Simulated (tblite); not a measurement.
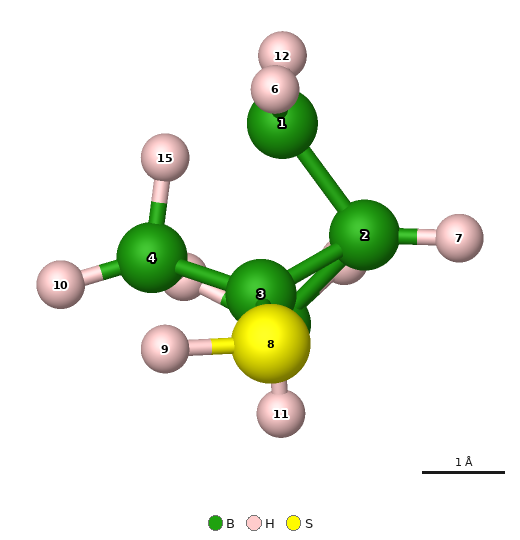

Fig. 1: The structure (ball-and-stick view, seen at a tilt; atoms are numbered from 1 in the order of the input).

# Relaxed scan, with input and output: B5H9S

System: B5H9S (nido-B5H9 (SH for H, site b on B)).
Method: GFN2-xTB relaxed scan under a harmonic restraint, gas phase (tblite 0.8.0).

## Input file
```
{"job": {"xc": "GFN2-xTB", "basis": "xTB", "coordinate": [["d", [11, 1], 1], ["d", [5, 1], -1]], "kind": "drive"}, "charge": 0, "multiplicity": 1}
B     -0.943546     1.237023     0.202341
B      0.443938     0.690749     1.092675
B     -0.067181    -0.743793     0.432118
B     -0.147814    -0.454865    -1.213179
B      1.428027    -0.121479    -0.187548
H     -2.010057     0.988502     0.601745
H      0.778240     1.055007     2.155397
S     -0.880600    -2.027362     1.426171
H     -1.466633    -2.712721     0.440373
H     -0.365849    -1.182175    -2.113625
H      2.416976    -0.755372    -0.202045
H     -0.848306     2.315965    -0.298733
H      1.562392     1.048325     0.232572
H      1.015355     0.128792    -1.442886
H     -0.920730     0.521693    -1.162843
```

The first line tells a small driver script what to run in tblite; the rest is the geometry in Å.

Launched with:
```bash
OMP_NUM_THREADS=1 python <driver script> task.json out
```

## Log
```
point  coordinate     E/eV
  0     -0.187     -379.06688
  1     -0.336     -379.09864
  2     -0.485     -379.11597
  3     -0.633     -379.11770
  4     -0.782     -379.10589
  5     -0.931     -379.07906
  6     -1.085     -379.04377
  7     -1.251     -379.02427
```

## Summary

| quantity | value |
| --- | --- |
| outcome | converged |
| hardware | 1 CPU thread, shared host |
| wall time | 0.72 s |
| peak memory | 0.18 GiB |

Hardware: one thread of Arm Neoverse V2. The machine was shared with other jobs.
